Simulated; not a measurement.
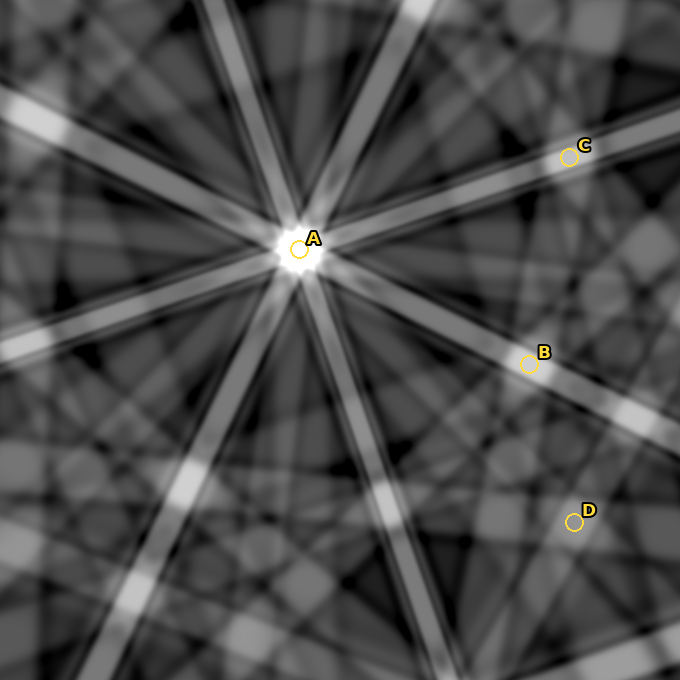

Simulated Kikuchi (electron backscatter) pattern at 15 kV: kinematic bands of width 2θ(Bragg) in gnomonic projection, seen from the camera side; the frame spans ±31° from its centre. Crystal: Cm2Ge, space group Fm-3m (No. 225), a = 6.967 Å. Structure: the input geometry of an electronic-structure calculation (not necessarily at equilibrium); the starting structure was generated, so it need not be a known form of this composition.

```
Cm Ge
1.0
     6.96651    0.00000    0.00000
     0.00000    6.96651    0.00000
     0.00000    0.00000    6.96651
Cm Ge
8 4
Direct
  0.25000 0.75000 0.75000
  0.25000 0.25000 0.75000
  0.25000 0.25000 0.25000
  0.25000 0.75000 0.25000
  0.75000 0.75000 0.25000
  0.75000 0.25000 0.25000
  0.75000 0.25000 0.75000
  0.75000 0.75000 0.75000
  0.00000 0.00000 0.00000
  0.00000 0.50000 0.50000
  0.50000 0.00000 0.50000
  0.50000 0.50000 0.00000
```

Pole A is [001] and pole B is [-113].

Q: Index the poles C and D.

A: C is [-102], 26.6° from A and 19.3° from B. D is [-123], 36.7° from A and 14.8° from B.

Q: Which band joins A and B, and how wide is it?

A: It comes from the planes common to both zones. The strongest order is 2 2 0 with d = 2.463 Å, so the band is 2θ = 2.3° wide (λ = 0.0994 Å). Other orders of the same planes (4 4 0) lie on the same centre line with other widths.

Run time: the PBE single point behind this (3 atoms in its input) needed 24 s of wall time on 2 threads (processor not recorded). The program was a development build.
